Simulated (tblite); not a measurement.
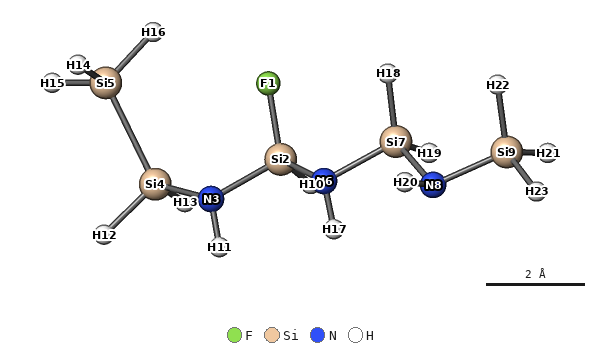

Fig. 1: The input geometry (ball-and-stick view, seen at a tilt; atoms are numbered from 1 in the order of the input). Bond lengths as drawn: F–Si 1.58 Å, H–N 1.01 to 1.02 Å, H–Si 1.47 to 1.50 Å, N–Si 1.68 to 1.71 Å and Si–Si 2.32 Å.

# Geometry relaxation of Si₅N₃H₁₄F (part 1 of 2)

System: Si₅N₃H₁₄F.
Method: GFN2-xTB geometry optimisation, gas phase (tblite 0.8.0).

**The input**
```
{"job": {"xc": "GFN2-xTB", "basis": "xTB", "kind": "relax"}, "charge": 0, "multiplicity": 1}
F     -0.874500     1.279300    -0.954100
Si    -0.648000    -0.260300    -0.677400
N     -1.820800    -0.830800     0.375800
Si    -3.370400    -0.692300    -0.332100
Si    -4.318100     1.415100    -0.491900
N      0.718100    -0.484000     0.267600
Si     2.045000     0.141400    -0.560900
N      3.239800    -0.529000     0.429300
Si     4.754800     0.043400    -0.049800
H     -0.591900    -1.086700    -1.887000
H     -1.637200    -1.791700     0.610500
H     -4.237600    -1.536500     0.546900
H     -3.348900    -1.397400    -1.623300
H     -4.298500     2.128300     0.805200
H     -5.735600     1.305400    -0.944600
H     -3.601100     2.234400    -1.503000
H      0.890400    -1.467200     0.410700
H      2.066600     1.604300    -0.472000
H      2.140200    -0.439200    -1.905500
H      3.052500    -0.229000     1.381300
H      5.023000    -0.331300    -1.450000
H      4.793700     1.517000     0.134500
H      5.753700    -0.565800     0.858900
```

The first line tells a small driver script what to run in tblite; the rest is the geometry in Å.

Run as:
```bash
OMP_NUM_THREADS=1 python <driver script> task.json out
```

**The program's output**
```
step      E/eV     max force
  0    -801.40849    2.161
  1    -801.57040    1.163
  2    -801.69840    0.835
  3    -801.80341    0.832
  4    -801.93484    0.820
  5    -802.03734    0.716
  6    -802.13882    0.656
  7    -802.22579    0.699
  8    -802.28619    0.449
  9    -802.32512    0.447
 10    -802.36340    0.435
 11    -802.40192    0.427
 12    -802.43032    0.341
 13    -802.45072    0.274
 14    -802.46573    0.323
 15    -802.47932    0.322
 16    -802.49073    0.278
 17    -802.49846    0.183
 18    -802.50373    0.176
 19    -802.51023    0.170
 20    -802.51644    0.175
 21    -802.52153    0.132
 22    -802.52463    0.108
 23    -802.52739    0.129
 24    -802.53044    0.174
 25    -802.53326    0.161
 26    -802.53510    0.088
 27    -802.53631    0.082
 28    -802.53766    0.099
 29    -802.53944    0.143
 30    -802.54126    0.117
 31    -802.54261    0.074
 32    -802.54345    0.061
 33    -802.54408    0.072
 34    -802.54465    0.071
 35    -802.54513    0.044
 36    -802.54553    0.046
 37    -802.54597    0.049
 38    -802.54655    0.071
 39    -802.54730    0.076
 40    -802.54812    0.063
 41    -802.54886    0.052
 42    -802.54949    0.050
 43    -802.55023    0.069
 44    -802.55140    0.092
 45    -802.55319    0.122
 46    -802.55529    0.124
 47    -802.55693    0.082
 48    -802.55796    0.067
 49    -802.55880    0.061
 50    -802.56013    0.092
 51    -802.56237    0.156
 52    -802.56531    0.181
 53    -802.56783    0.133
 54    -802.56928    0.070
 55    -802.57011    0.063
 56    -802.57100    0.082
 57    -802.57221    0.097
 58    -802.57338    0.069
 59    -802.57410    0.055
 60    -802.57447    0.047
 61    -802.57477    0.051
 62    -802.57518    0.054
 63    -802.57585    0.059
 64    -802.57626    0.039
 65    -802.57626    0.039
 66    -802.57638    0.025
 67    -802.57656    0.036
 68    -802.57668    0.045
 69    -802.57692    0.038
 70    -802.57707    0.026
 71    -802.57718    0.020
 72    -802.57727    0.039
 73    -802.57740    0.049
 74    -802.57755    0.039
 75    -802.57768    0.024
 76    -802.57778    0.022
 77    -802.57786    0.025
 78    -802.57795    0.027
 79    -802.57805    0.020
 80    -802.57815    0.023
 81    -802.57822    0.015
 82    -802.57826    0.014
 83    -802.57831    0.016
 84    -802.57836    0.019
 85    -802.57843    0.024
 86    -802.57850    0.021
 87    -802.57855    0.015
 88    -802.57859    0.017
 89    -802.57863    0.016
 90    -802.57868    0.017
 91    -802.57872    0.016
 92    -802.57876    0.017
 93    -802.57881    0.015
 94    -802.57887    0.018
 95    -802.57892    0.015
 96    -802.57897    0.019
 97    -802.57902    0.021
 98    -802.57908    0.019
 99    -802.57915    0.023
100    -802.57923    0.020
101    -802.57930    0.018
102    -802.57936    0.018
103    -802.57942    0.021
104    -802.57948    0.019
105    -802.57954    0.020
106    -802.57960    0.018
107    -802.57965    0.022
108    -802.57970    0.020
109    -802.57976    0.020
110    -802.57982    0.022
111    -802.57990    0.020
112    -802.57999    0.024
113    -802.58012    0.032
114    -802.58027    0.034
115    -802.58044    0.027
116    -802.58060    0.024
117    -802.58076    0.022
118    -802.58091    0.026
119    -802.58105    0.025
120    -802.58119    0.026
121    -802.58134    0.023
122    -802.58146    0.017
123    -802.58153    0.025
124    -802.58161    0.023
125    -802.58165    0.020
126    -802.58177    0.018
127    -802.58187    0.023
128    -802.58199    0.026
129    -802.58207    0.020
130    -802.58214    0.020
131    -802.58222    0.023
132    -802.58231    0.027
133    -802.58240    0.018
134    -802.58245    0.014
135    -802.58248    0.015
136    -802.58251    0.020
137    -802.58255    0.020
138    -802.58266    0.014
139    -802.58272    0.016
140    -802.58278    0.017
141    -802.58281    0.013
142    -802.58285    0.013
143    -802.58291    0.017
144    -802.58302    0.029
145    -802.58316    0.034
146    -802.58329    0.028
147    -802.58335    0.036
148    -802.58346    0.020
149    -802.58351    0.018
150    -802.58362    0.019
151    -802.58375    0.026
152    -802.58398    0.031
153    -802.58417    0.028
154    -802.58434    0.022
155    -802.58445    0.020
156    -802.58452    0.022
157    -802.58459    0.023
158    -802.58467    0.038
159    -802.58478    0.024
160    -802.58488    0.036
161    -802.58493    0.014
162    -802.58496    0.014
163    -802.58506    0.013
164    -802.58512    0.013
165    -802.58522    0.016
166    -802.58531    0.022
167    -802.58539    0.018
168    -802.58545    0.026
169    -802.58549    0.014
170    -802.58552    0.011
171    -802.58554    0.008
172    -802.58556    0.007
173    -802.58558    0.009
174    -802.58559    0.009
175    -802.58561    0.007
176    -802.58562    0.007
177    -802.58564    0.007
178    -802.58565    0.009
179    -802.58567    0.009
180    -802.58569    0.009
181    -802.58571    0.009
182    -802.58573    0.013
183    -802.58576    0.016
184    -802.58580    0.016
185    -802.58584    0.010
186    -802.58587    0.010
187    -802.58589    0.010
188    -802.58591    0.012
189    -802.58594    0.013
190    -802.58598    0.013
191    -802.58602    0.010
192    -802.58606    0.011
193    -802.58609    0.011
194    -802.58612    0.013
195    -802.58615    0.012
196    -802.58618    0.014
197    -802.58622    0.016
198    -802.58625    0.014
199    -802.58627    0.010
200    -802.58630    0.010
201    -802.58633    0.010
202    -802.58637    0.015
203    -802.58641    0.014
204    -802.58645    0.014
205    -802.58647    0.010
206    -802.58649    0.009
207    -802.58650    0.011
208    -802.58652    0.009
209    -802.58655    0.009
210    -802.58656    0.008
211    -802.58658    0.008
212    -802.58658    0.007
213    -802.58659    0.009
214    -802.58660    0.009
215    -802.58661    0.008
216    -802.58662    0.008
217    -802.58663    0.012
218    -802.58664    0.013
219    -802.58665    0.010
220    -802.58666    0.007
221    -802.58667    0.006
222    -802.58668    0.009
223    -802.58669    0.010
224    -802.58671    0.011
225    -802.58673    0.012
226    -802.58675    0.012
227    -802.58677    0.011
228    -802.58680    0.015
229    -802.58683    0.015
230    -802.58685    0.011
231    -802.58687    0.009
232    -802.58688    0.009
233    -802.58690    0.013
234    -802.58692    0.013
235    -802.58694    0.008
236    -802.58695    0.006
237    -802.58695    0.009
238    -802.58696    0.011
239    -802.58698    0.011
240    -802.58699    0.009
241    -802.58701    0.007
242    -802.58702    0.010
243    -802.58703    0.011
244    -802.58704    0.010
245    -802.58705    0.006
246    -802.58706    0.006
247    -802.58708    0.009
248    -802.58709    0.008
249    -802.58711    0.008
250    -802.58713    0.009
251    -802.58715    0.012
252    -802.58717    0.011
253    -802.58719    0.013
254    -802.58722    0.013
255    -802.58725    0.014
256    -802.58730    0.015
257    -802.58734    0.014
258    -802.58738    0.011
259    -802.58740    0.013
260    -802.58742    0.013
261    -802.58748    0.020
262    -802.58756    0.025
263    -802.58764    0.021
264    -802.58769    0.014
265    -802.58773    0.015
266    -802.58775    0.011
267    -802.58781    0.011
268    -802.58787    0.017
269    -802.58794    0.022
270    -802.58800    0.021
271    -802.58805    0.015
272    -802.58807    0.011
273    -802.58809    0.008
274    -802.58811    0.009
275    -802.58814    0.011
276    -802.58815    0.011
277    -802.58817    0.010
278    -802.58818    0.006
279    -802.58818    0.006
280    -802.58819    0.007
281    -802.58820    0.007
282    -802.58821    0.005
283    -802.58821    0.004
```

**Trajectory as extended XYZ (Å, eV, eV/Å), 12 frames, from step=0 to step=283**
```
23
Properties=species:S:1:pos:R:3:forces:R:3 step=0 energy=-801.40849
F    -0.8745    1.2793   -0.9541   -0.0510   0.3210  -0.2280
Si   -0.6480   -0.2603   -0.6774    0.0320  -0.4280  -0.7110
N    -1.8208   -0.8308    0.3758   -0.8470  -0.4540   0.4710
Si   -3.3704   -0.6923   -0.3321   -2.0730   0.0000   0.0240
Si   -4.3181    1.4151   -0.4919    0.3040  -0.0390  -0.0980
N     0.7181   -0.4840    0.2676    0.1340  -0.4800   0.4270
Si    2.0450    0.1414   -0.5609    0.2240   0.7950  -0.9000
N     3.2398   -0.5290    0.4293    0.2840  -0.2190   0.9040
Si    4.7548    0.0434   -0.0498    2.1040   0.4660  -0.1590
H    -0.5919   -1.0867   -1.8870   -0.0270   0.5210  -0.2600
H    -1.6372   -1.7917    0.6105    0.0720   0.0060   0.4550
H    -4.2376   -1.5365    0.5469    0.2920   0.0750  -0.1740
H    -3.3489   -1.3974   -1.6233   -0.0480  -0.0330  -0.0920
H    -4.2985    2.1283    0.8052   -0.0920  -0.0380  -0.2890
H    -5.7356    1.3054   -0.9446    0.3990   0.0590   0.1640
H    -3.6011    2.2344   -1.5030   -0.2710  -0.0630   0.2500
H     0.8904   -1.4672    0.4107   -0.1110  -0.0020   0.5080
H     2.0666    1.6043   -0.4720   -0.2880  -0.1270  -0.2940
H     2.1402   -0.4392   -1.9055    0.1850   0.2580   0.0290
H     3.0525   -0.2290    1.3813    0.0340  -0.5160   0.0210
H     5.0230   -0.3313   -1.4500   -0.1480   0.1030   0.3470
H     4.7937    1.5170    0.1345    0.1380  -0.3000  -0.1970
H     5.7537   -0.5658    0.8589   -0.2470   0.0960  -0.1980
23
Properties=species:S:1:pos:R:3:forces:R:3 step=25 energy=-802.53326
F    -0.9825    1.2093   -0.9184    0.0170   0.0000  -0.0550
Si   -0.7468   -0.3727   -0.7437    0.0440  -0.0450  -0.0300
N    -2.0630   -0.9673    0.1639   -0.0040  -0.0020   0.0440
Si   -3.7084   -0.8210   -0.3802   -0.1210   0.0060   0.1060
Si   -4.3536    1.3901   -0.4899    0.0030   0.0000  -0.0160
N     0.7176   -0.5701    0.1160    0.0310   0.0240   0.0220
Si    2.1256    0.1628   -0.5633   -0.0030   0.0350  -0.0500
N     3.4693   -0.3117    0.4030   -0.0260  -0.0560   0.0260
Si    5.0857    0.1320   -0.0057    0.0560   0.0040   0.0250
H    -0.7101   -0.8784   -2.1074    0.0000   0.0500  -0.0200
H    -1.8611   -1.5917    0.9221   -0.0320  -0.0330   0.0140
H    -4.4376   -1.6807    0.5712    0.0290   0.0390  -0.0070
H    -3.7919   -1.5036   -1.6800   -0.0100  -0.0520  -0.0630
H    -4.3002    2.1166    0.7862    0.0060  -0.0200  -0.0080
H    -5.7636    1.4506   -0.9100   -0.0050   0.0150   0.0080
H    -3.6094    2.1910   -1.4664   -0.0300  -0.0140   0.0230
H     0.8198   -1.3546    0.7345    0.0020   0.0190  -0.0530
H     1.8776    1.6063   -0.5617    0.0400  -0.0550  -0.0320
H     2.4165   -0.3464   -1.9100   -0.0540   0.0600   0.0350
H     3.2833   -0.5482    1.3625    0.0190   0.0300   0.0110
H     5.2885   -0.3117   -1.3821    0.0480  -0.0030   0.0240
H     5.2872    1.5818    0.0763    0.0150   0.0120   0.0030
H     5.9524   -0.5554    0.9526   -0.0240  -0.0150  -0.0070
23
Properties=species:S:1:pos:R:3:forces:R:3 step=51 energy=-802.56237
F    -1.0055    1.2086   -1.0601   -0.0150   0.0030  -0.0310
Si   -0.7550   -0.3628   -0.8289   -0.0030  -0.0270  -0.0620
N    -2.0523   -0.9330    0.1317    0.0040  -0.0350  -0.0010
Si   -3.7345   -0.8308   -0.3235   -0.0390  -0.0540   0.1410
Si   -4.3894    1.3765   -0.4658    0.0480  -0.0830   0.0000
N     0.7329   -0.5093    0.0043   -0.0380  -0.0340   0.0360
Si    2.1525    0.2335   -0.6417   -0.0080   0.0130  -0.0060
N     3.4509   -0.2976    0.3624    0.0510  -0.0110   0.0510
Si    5.1136    0.0823    0.0871    0.1100  -0.0010   0.0110
H    -0.7223   -0.9107   -2.1791   -0.0280   0.0410  -0.0010
H    -1.8195   -1.6262    0.8213   -0.0110   0.0180  -0.0110
H    -4.3953   -1.6251    0.7377    0.0640   0.0820  -0.0550
H    -3.9256   -1.6315   -1.5479    0.0140   0.0320  -0.0350
H    -4.2832    2.0953    0.8068    0.0000   0.0270   0.0570
H    -5.8130    1.4283   -0.8227   -0.0690   0.0040  -0.0120
H    -3.6986    2.1906   -1.4637    0.0240  -0.0040  -0.0420
H     0.8610   -1.3172    0.5866   -0.0110  -0.0090   0.0110
H     1.9261    1.6754   -0.6049    0.0070   0.0400  -0.0160
H     2.4480   -0.2291   -1.9991    0.0220   0.0040  -0.0060
H     3.2106   -0.4850    1.3223   -0.0240  -0.0040  -0.0120
H     5.4377   -0.3820   -1.2605   -0.0140   0.0220   0.0290
H     5.3816    1.5232    0.1974   -0.0130  -0.0490  -0.0110
H     5.8744   -0.6465    1.1096   -0.0710   0.0260  -0.0350
23
Properties=species:S:1:pos:R:3:forces:R:3 step=77 energy=-802.57786
F    -1.0500    1.2049   -1.1959    0.0050   0.0070  -0.0040
Si   -0.7620   -0.3584   -0.9491   -0.0040   0.0020  -0.0130
N    -2.0083   -0.9452    0.0696    0.0050   0.0040  -0.0010
Si   -3.7214   -0.8377   -0.2371   -0.0010   0.0050  -0.0010
Si   -4.4053    1.3559   -0.4207    0.0060  -0.0040   0.0030
N     0.7361   -0.4831   -0.1285   -0.0130  -0.0040  -0.0090
Si    2.1725    0.2924   -0.7010   -0.0120  -0.0050   0.0010
N     3.4206   -0.2588    0.3586    0.0040  -0.0040   0.0050
Si    5.1126    0.0387    0.1757    0.0210   0.0070  -0.0110
H    -0.7668   -0.9092   -2.2969   -0.0010   0.0060   0.0000
H    -1.7270   -1.6264    0.7523    0.0000  -0.0030   0.0100
H    -4.2852   -1.5858    0.9008    0.0040   0.0050  -0.0020
H    -4.0091   -1.6572   -1.4314   -0.0030   0.0060   0.0010
H    -4.2670    2.1299    0.8204    0.0020  -0.0100  -0.0040
H    -5.8453    1.3803   -0.7305    0.0070   0.0030   0.0080
H    -3.7560    2.1322   -1.4782   -0.0050  -0.0140  -0.0010
H     0.8575   -1.2779    0.4740    0.0060   0.0030  -0.0060
H     1.9452    1.7360   -0.6444    0.0010   0.0010  -0.0070
H     2.5333   -0.1377   -2.0544    0.0020   0.0010   0.0190
H     3.1232   -0.4604    1.2991   -0.0120   0.0000   0.0100
H     5.4919   -0.4429   -1.1491   -0.0010  -0.0010  -0.0120
H     5.4440    1.4635    0.2935   -0.0070  -0.0070   0.0060
H     5.7617   -0.7259    1.2425   -0.0080   0.0040   0.0070
```

Run time: the GFN2-xTB geometry optimisation behind this (23 atoms in its input) took 3.7 s on one thread of Arm Neoverse V1. The host was shared with other jobs.
